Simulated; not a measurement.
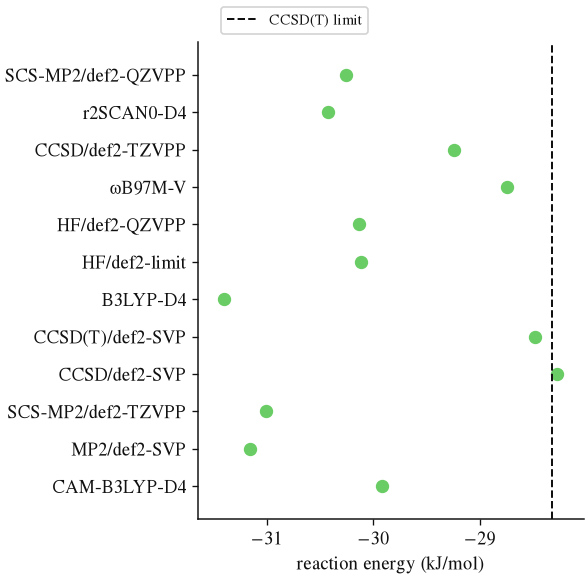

Electronic reaction energy of BSiNH₅F (FBN[SiH3]) + CH₄AlN ([CH2]1[NH][AlH]1) → CH₆AlNSi ([SiH3][N]1[CH2][AlH]1) + BNH₃F (NBF) (SMILES in brackets) at several levels (functionals in def2-TZVPP unless a basis is named), isolated molecules at PBE0-D4 triple-zeta geometries, minima by their frequencies, no zero-point or thermal terms. The line is frozen-core CCSD(T) at the basis limit (MP2 extrapolated from triple and quadruple zeta, plus CCSD(T) less MP2 in a smaller set). The distance of SCS-MP2/def2-QZVPP, CCSD/def2-TZVPP, CCSD(T)/def2-SVP, CCSD/def2-SVP, SCS-MP2/def2-TZVPP and MP2/def2-SVP to the limit includes basis error.

### What range do the values span, the line included?

From −31.4 kJ/mol (B3LYP-D4) to −28.3 kJ/mol (CCSD/def2-SVP).

### Give the values.

```csv
level,kJ/mol,less CCSD(T) limit
SCS-MP2/def2-QZVPP,−30.3,−1.9
r2SCAN0-D4,−30.4,−2.1
CCSD/def2-TZVPP,−29.2,−0.9
ωB97M-V,−28.7,−0.4
HF/def2-QZVPP,−30.1,−1.8
HF/def2-limit,−30.1,−1.8
B3LYP-D4,−31.4,−3.1
CCSD(T)/def2-SVP,−28.5,−0.2
CCSD/def2-SVP,−28.3,0.0
SCS-MP2/def2-TZVPP,−31.0,−2.7
MP2/def2-SVP,−31.2,−2.8
CAM-B3LYP-D4,−29.9,−1.6
CCSD(T) limit,−28.3,0.0
```

Known limits of this run: one conformer of each flexible molecule.
